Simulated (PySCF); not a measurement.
```xyz
13
charge 0, multiplicity 1
O     2.2335   -0.5737    0.2133
C     1.1006   -0.3575   -0.8463
C    -0.2827   -0.4287   -0.2176
C    -0.6926    0.6525    0.7204
C    -1.4363    0.3586   -0.5794
H     1.7781   -0.3917    1.0382
H     1.3314    0.5848   -1.3429
H     1.0933   -1.1951   -1.5310
H    -0.4950   -1.4480   -0.0333
H    -0.1839    1.5767    0.6143
H    -1.0534    0.6350    1.7455
H    -1.2895    1.0704   -1.4284
H    -2.3142   -0.2074   -0.6683
```

Geometry: a frame of a GFN2-xTB molecular-dynamics simulation, not a minimum.

Describe the molecule in this file.

The molecule is C₄H₈O. Its SMILES string is `OCC1CC1`. Independent rings (smallest set): 1 of 3 members. Among its groups: alcohol. Coordination, clear cases only: 1 O bent; 1 C tetrahedral.

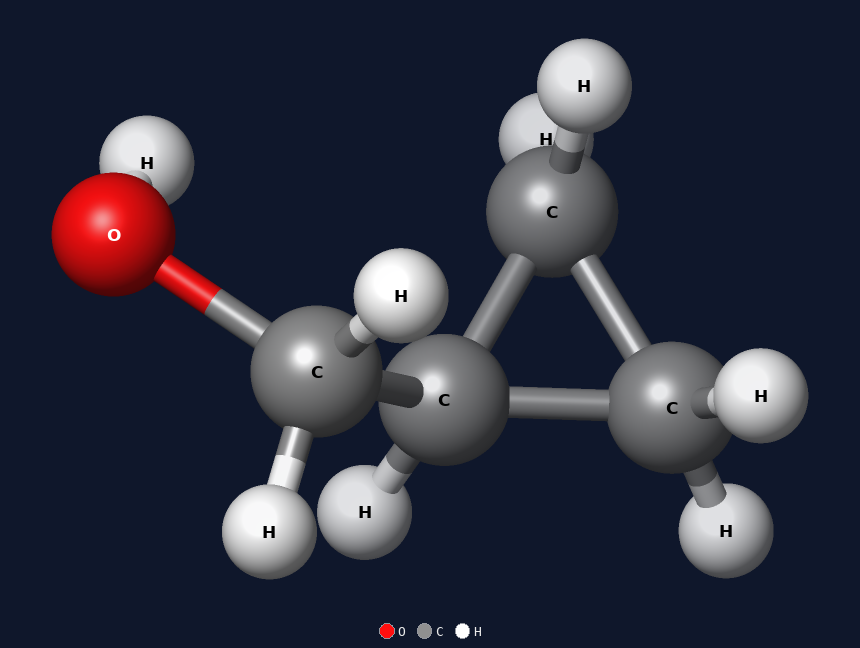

Cost: the PBE0/pcSseg-1 NMR shielding run behind this (13 atoms in its input) took 24 s (wall time) on one thread (processor not recorded).
